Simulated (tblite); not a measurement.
**C$_{5}$H$_{13}$Ge$_{2}$N: geometry relaxation**

C$_{5}$H$_{13}$Ge$_{2}$N, SMILES C=C[C@@H]1[C@@H](C)[GeH2][N]1[GeH3], computed with GFN2-xTB geometry optimisation, gas phase (tblite 0.8.0).

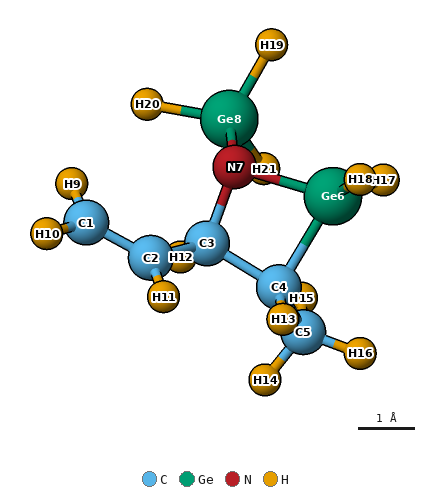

**Figure 1.** The starting structure (ball-and-stick view, seen at a tilt; atoms are numbered from 1 in the order of the input). Sticks mark near contacts.

Input:
```
{"job": {"xc": "GFN2-xTB", "basis": "xTB", "kind": "relax"}, "charge": 0, "multiplicity": 1}
C     -1.409200     2.626400    -0.223000
C     -1.577200     1.335400     0.040100
C     -0.444700     0.346600    -0.193000
C     -0.821800    -1.081700     0.221800
C     -0.578000    -2.135700    -0.849000
Ge     0.577400    -1.069100     1.531600
N      0.664700     0.619300     0.734200
Ge     2.301400     0.729300    -0.177300
H     -0.475900     3.005200    -0.618500
H     -2.238200     3.321300    -0.042200
H     -2.531000     0.989300     0.436900
H     -0.159900     0.396900    -1.268000
H     -1.823300    -1.197200     0.719000
H     -1.319800    -2.006800    -1.670200
H      0.438900    -2.028700    -1.286100
H     -0.692100    -3.150300    -0.414600
H      1.780900    -1.980900     1.171500
H      0.054900    -0.992600     2.989300
H      3.459900     0.757600     0.845800
H      2.322400     2.024100    -1.022000
H      2.461600    -0.491500    -1.114900
```

The first line tells a small driver script what to run in tblite; the rest is the geometry in Å.

Run as:
```bash
OMP_NUM_THREADS=1 python <driver script> task.json out
```

Log:
```
step      E/eV     max force
  0    -653.76821    1.385
  1    -653.90781    0.640
  2    -653.98024    0.659
  3    -654.01678    0.607
  4    -654.05644    0.435
  5    -654.09045    0.395
  6    -654.11015    0.415
  7    -654.14479    0.428
  8    -654.17178    0.421
  9    -654.19214    0.282
 10    -654.20330    0.295
 11    -654.21061    0.235
 12    -654.21675    0.202
 13    -654.22281    0.232
 14    -654.22872    0.231
 15    -654.23428    0.196
 16    -654.23921    0.201
 17    -654.24427    0.184
 18    -654.25016    0.222
 19    -654.25722    0.198
 20    -654.26522    0.204
 21    -654.27269    0.227
 22    -654.27846    0.185
 23    -654.28304    0.158
 24    -654.28682    0.147
 25    -654.29006    0.160
 26    -654.29337    0.163
 27    -654.29714    0.180
 28    -654.30117    0.201
 29    -654.30482    0.158
 30    -654.30762    0.109
 31    -654.31000    0.104
 32    -654.31308    0.166
 33    -654.31752    0.219
 34    -654.32239    0.199
 35    -654.32584    0.136
 36    -654.32797    0.096
 37    -654.32974    0.105
 38    -654.33163    0.154
 39    -654.33382    0.172
 40    -654.33597    0.132
 41    -654.33782    0.087
 42    -654.33936    0.091
 43    -654.34071    0.090
 44    -654.34200    0.082
 45    -654.34341    0.115
 46    -654.34504    0.152
 47    -654.34674    0.126
 48    -654.34840    0.091
 49    -654.34980    0.101
 50    -654.35108    0.122
 51    -654.35238    0.113
 52    -654.35363    0.078
 53    -654.35466    0.062
 54    -654.35563    0.074
 55    -654.35697    0.102
 56    -654.35936    0.135
 57    -654.36097    0.246
 58    -654.36669    0.190
 59    -654.37221    0.145
 60    -654.37770    0.215
 61    -654.38031    0.185
 62    -654.38485    0.197
 63    -654.39051    0.479
 64    -654.39728    0.171
 65    -654.40098    0.099
 66    -654.40569    0.235
 67    -654.40854    0.115
 68    -654.41158    0.122
 69    -654.41484    0.187
 70    -654.41892    0.167
 71    -654.42454    0.172
 72    -654.42865    0.175
 73    -654.43251    0.148
 74    -654.43476    0.158
 75    -654.43914    0.152
 76    -654.44191    0.135
 77    -654.44522    0.117
 78    -654.44709    0.106
 79    -654.44920    0.107
 80    -654.45150    0.119
 81    -654.45380    0.104
 82    -654.45605    0.170
 83    -654.45791    0.092
 84    -654.45963    0.080
 85    -654.46095    0.099
 86    -654.46226    0.104
 87    -654.46376    0.102
 88    -654.46565    0.097
 89    -654.46792    0.119
 90    -654.46992    0.104
 91    -654.47134    0.092
 92    -654.47264    0.096
 93    -654.47426    0.091
 94    -654.47600    0.107
 95    -654.47751    0.090
 96    -654.47857    0.049
 97    -654.47919    0.049
 98    -654.47966    0.050
 99    -654.48023    0.045
100    -654.48064    0.059
101    -654.48102    0.066
102    -654.48145    0.066
103    -654.48211    0.090
104    -654.48304    0.097
105    -654.48411    0.077
106    -654.48505    0.063
107    -654.48587    0.071
108    -654.48678    0.075
109    -654.48803    0.082
110    -654.48957    0.076
111    -654.49101    0.077
112    -654.49213    0.070
113    -654.49295    0.059
114    -654.49351    0.046
115    -654.49388    0.054
116    -654.49416    0.047
117    -654.49444    0.038
118    -654.49500    0.057
119    -654.49537    0.062
120    -654.49597    0.060
121    -654.49648    0.047
122    -654.49704    0.039
123    -654.49751    0.038
124    -654.49788    0.046
125    -654.49817    0.035
126    -654.49843    0.030
127    -654.49870    0.033
128    -654.49898    0.034
129    -654.49927    0.042
130    -654.49956    0.035
131    -654.49990    0.032
132    -654.50023    0.039
133    -654.50056    0.045
134    -654.50090    0.046
135    -654.50122    0.043
136    -654.50147    0.028
137    -654.50167    0.040
138    -654.50188    0.036
139    -654.50213    0.045
140    -654.50243    0.048
141    -654.50277    0.045
142    -654.50304    0.033
143    -654.50326    0.033
144    -654.50346    0.030
145    -654.50363    0.035
146    -654.50378    0.030
147    -654.50390    0.028
148    -654.50401    0.032
149    -654.50413    0.032
150    -654.50426    0.039
151    -654.50438    0.030
152    -654.50449    0.026
153    -654.50460    0.028
154    -654.50477    0.045
155    -654.50502    0.062
156    -654.50533    0.057
157    -654.50561    0.035
158    -654.50581    0.029
159    -654.50597    0.032
160    -654.50612    0.040
161    -654.50626    0.032
162    -654.50636    0.022
163    -654.50644    0.026
164    -654.50653    0.028
165    -654.50663    0.029
166    -654.50673    0.023
167    -654.50682    0.023
168    -654.50690    0.025
169    -654.50699    0.026
170    -654.50706    0.019
171    -654.50711    0.013
172    -654.50715    0.015
173    -654.50719    0.019
174    -654.50724    0.019
175    -654.50727    0.014
176    -654.50730    0.011
177    -654.50733    0.012
178    -654.50736    0.015
179    -654.50739    0.013
180    -654.50741    0.012
181    -654.50743    0.010
182    -654.50745    0.009
183    -654.50746    0.007
184    -654.50747    0.008
185    -654.50748    0.007
186    -654.50749    0.007
187    -654.50749    0.005
188    -654.50749    0.004
189    -654.50750    0.004
190    -654.50750    0.004
191    -654.50750    0.003
192    -654.50750    0.003
193    -654.50750    0.004
194    -654.50751    0.003
195    -654.50751    0.003
```

Trajectory as extended XYZ (Å, eV, eV/Å), 5 of the 12 frames kept, from step=0 to step=195:
```
21
Properties=species:S:1:pos:R:3:forces:R:3 step=0 energy=-653.76821
C    -1.4092    2.6264   -0.2230   -0.6570  -0.1900   0.1900
C    -1.5772    1.3354    0.0401    0.5190   0.4910  -0.3200
C    -0.4447    0.3466   -0.1930   -1.3520  -0.0290   0.0420
C    -0.8218   -1.0817    0.2218   -0.9010  -0.9540  -0.2120
C    -0.5780   -2.1357   -0.8490   -0.6330  -0.1220  -0.6620
Ge    0.5774   -1.0691    1.5316    0.5110  -0.1210   1.0800
N     0.6647    0.6193    0.7342    1.3050   0.3290  -0.3270
Ge    2.3014    0.7293   -0.1773    0.0100   0.4260   0.1510
H    -0.4759    3.0052   -0.6185   -0.2110   0.0230   0.0990
H    -2.2382    3.3213   -0.0422    0.6300  -0.1830  -0.1500
H    -2.5310    0.9893    0.4369    0.4030  -0.1370  -0.0790
H    -0.1599    0.3969   -1.2680   -0.0270   0.0060   0.4370
H    -1.8233   -1.1972    0.7190    0.5100   0.2680  -0.9090
H    -1.3198   -2.0068   -1.6702    0.5040  -0.2500   0.3730
H     0.4389   -2.0287   -1.2861   -0.6070  -0.1150   0.3220
H    -0.6921   -3.1503   -0.4146    0.1190   0.5470  -0.3410
H     1.7809   -1.9809    1.1715   -0.2470   0.1540   0.4860
H     0.0549   -0.9926    2.9893    0.5460  -0.0440  -0.1900
H     3.4599    0.7576    0.8458   -0.4580  -0.0460  -0.3650
H     2.3224    2.0241   -1.0220   -0.0290  -0.4410   0.2100
H     2.4616   -0.4915   -1.1149    0.0650   0.3870   0.1670
21
Properties=species:S:1:pos:R:3:forces:R:3 step=53 energy=-654.35466
C    -1.1885    2.5567   -0.2043   -0.0340  -0.0010  -0.0300
C    -1.3470    1.2983    0.1592    0.0160  -0.0180   0.0050
C    -0.4518    0.1834   -0.2903    0.0080  -0.0220  -0.0060
C    -0.9652   -1.2098    0.1262    0.0230  -0.0230   0.0530
C    -0.7046   -2.2952   -0.9037    0.0110   0.0040   0.0020
Ge    0.4037   -1.1417    1.5932   -0.0390  -0.0380   0.0110
N     0.8118    0.2687    0.4806    0.0030  -0.0060  -0.0090
Ge    2.2918    1.0025   -0.2435    0.0120   0.0080  -0.0240
H    -0.4289    2.8481   -0.9127   -0.0510   0.0030  -0.0230
H    -1.8013    3.3432    0.2028    0.0080   0.0290  -0.0360
H    -2.0987    1.0349    0.8938    0.0290  -0.0310   0.0160
H    -0.2643    0.2583   -1.3687   -0.0180   0.0160  -0.0220
H    -2.0225   -1.2103    0.3979    0.0290   0.0440   0.0220
H    -1.2890   -2.1198   -1.8065   -0.0080   0.0200  -0.0070
H     0.3498   -2.3227   -1.1775    0.0330   0.0440  -0.0130
H    -0.9728   -3.2724   -0.5036   -0.0210  -0.0010   0.0080
H     1.5117   -2.1737    1.7375   -0.0240  -0.0180  -0.0010
H     0.0448   -0.6434    2.9893    0.0160  -0.0110   0.0010
H     3.3301    1.0705    0.8244   -0.0050   0.0080   0.0340
H     1.9546    2.3605   -0.7876    0.0450  -0.0120   0.0360
H     2.8273    0.1806   -1.3950   -0.0340   0.0060  -0.0180
21
Properties=species:S:1:pos:R:3:forces:R:3 step=106 energy=-654.48505
C    -1.4546    2.3288   -0.6453   -0.0310   0.0100   0.0020
C    -1.0467    1.3604    0.1533    0.0130  -0.0190  -0.0150
C    -0.2754    0.1598   -0.2859    0.0370   0.0130  -0.0040
C    -0.9568   -1.1532    0.1654   -0.0040   0.0120  -0.0030
C    -0.8883   -2.2453   -0.8874   -0.0210   0.0030   0.0060
Ge    0.4555   -1.2689    1.5826    0.0130   0.0210  -0.0360
N     1.0067    0.0572    0.4303    0.0290   0.0090   0.0140
Ge    2.3939    1.1460    0.0354   -0.0450   0.0030  -0.0240
H    -1.2660    2.3134   -1.7076    0.0160  -0.0290   0.0360
H    -2.0091    3.1742   -0.2732    0.0220   0.0240  -0.0140
H    -1.2388    1.3986    1.2203    0.0040  -0.0150  -0.0030
H    -0.1148    0.2092   -1.3698    0.0020  -0.0300  -0.0340
H    -1.9888   -0.9951    0.4826   -0.0040   0.0010   0.0100
H    -1.5092   -1.9871   -1.7446    0.0180   0.0320  -0.0250
H     0.1388   -2.3753   -1.2292   -0.0260   0.0010   0.0110
H    -1.2436   -3.1952   -0.4894    0.0180   0.0060   0.0450
H     1.4329   -2.4295    1.6533    0.0190  -0.0010   0.0030
H     0.2107   -0.7909    3.0146   -0.0020  -0.0090  -0.0220
H     3.5636    0.6829    0.8386   -0.0260  -0.0020   0.0090
H     2.1073    2.5981    0.3051   -0.0290   0.0020   0.0560
H     2.6738    1.0290   -1.4378   -0.0040  -0.0310  -0.0120
21
Properties=species:S:1:pos:R:3:forces:R:3 step=141 energy=-654.50277
C    -1.3839    2.2683   -0.7631   -0.0300   0.0180  -0.0150
C    -0.9352    1.3463    0.0673    0.0120   0.0030   0.0010
C    -0.2229    0.1044   -0.3494    0.0140   0.0040   0.0080
C    -0.9476   -1.1570    0.1730    0.0160  -0.0160   0.0110
C    -1.0130   -2.2736   -0.8511    0.0070  -0.0210  -0.0010
Ge    0.5220   -1.3056    1.5281   -0.0100   0.0210   0.0180
N     1.0799   -0.0271    0.3247    0.0090   0.0020   0.0150
Ge    2.3395    1.2623    0.1618   -0.0200  -0.0080   0.0330
H    -1.2748    2.1645   -1.8300    0.0230   0.0080  -0.0230
H    -1.8910    3.1540   -0.4200    0.0010   0.0160   0.0110
H    -1.0501    1.4515    1.1409    0.0000   0.0010   0.0060
H    -0.0949    0.0990   -1.4387    0.0010   0.0100  -0.0050
H    -1.9475   -0.9269    0.5456    0.0040   0.0000   0.0130
H    -1.6276   -1.9755   -1.7005   -0.0090  -0.0090   0.0110
H    -0.0147   -2.5110   -1.2164    0.0120   0.0090  -0.0020
H    -1.4401   -3.1733   -0.4102   -0.0150  -0.0060  -0.0030
H     1.4897   -2.4735    1.5857    0.0070  -0.0090  -0.0120
H     0.3236   -0.8147    2.9634   -0.0070  -0.0140  -0.0220
H     3.5706    0.7397    0.8265   -0.0170   0.0050  -0.0020
H     1.9456    2.5806    0.7763   -0.0020  -0.0170   0.0020
H     2.5636    1.4846   -1.3024    0.0050   0.0050  -0.0440
21
Properties=species:S:1:pos:R:3:forces:R:3 step=195 energy=-654.50751
C    -1.2560    2.3166   -0.7812    0.0030   0.0000   0.0000
C    -0.9673    1.3283    0.0455    0.0000   0.0020   0.0000
C    -0.2514    0.0800   -0.3476   -0.0010   0.0010   0.0000
C    -0.9483   -1.1902    0.1907    0.0000   0.0020   0.0000
C    -1.0334   -2.3108   -0.8284    0.0000   0.0010   0.0010
Ge    0.5480   -1.3276    1.5152   -0.0010   0.0000   0.0020
N     1.0540   -0.0126    0.3311   -0.0010   0.0000   0.0010
Ge    2.2721    1.3141    0.1659   -0.0010   0.0010  -0.0010
H    -1.0170    2.2591   -1.8312   -0.0010  -0.0010   0.0000
H    -1.7464    3.2172   -0.4513    0.0000  -0.0020   0.0010
H    -1.2007    1.3944    1.1029    0.0000  -0.0010   0.0000
H    -0.1177    0.0623   -1.4365    0.0020  -0.0010   0.0010
H    -1.9391   -0.9696    0.5927    0.0010   0.0010  -0.0010
H    -1.6858   -2.0267   -1.6539    0.0010   0.0010   0.0000
H    -0.0451   -2.5314   -1.2301   -0.0010   0.0000   0.0000
H    -1.4297   -3.2160   -0.3700    0.0000   0.0000  -0.0010
H     1.5403   -2.4773    1.5162    0.0000   0.0000   0.0010
H     0.3707   -0.8810    2.9654    0.0000  -0.0010  -0.0020
H     3.5190    0.8249    0.8246    0.0020   0.0000   0.0000
H     1.8402    2.6134    0.7919   -0.0010   0.0000  -0.0010
H     2.4847    1.5501   -1.3007   -0.0020   0.0000  -0.0010
```

Key numbers:

```csv
quantity,value
outcome,converged
total energy,−654.5075 eV
hardware,"1 CPU thread, shared host"
wall time,3 s
peak memory,0.19 GiB
```

Hardware: one thread of Arm Neoverse N1. The machine was shared with other jobs.
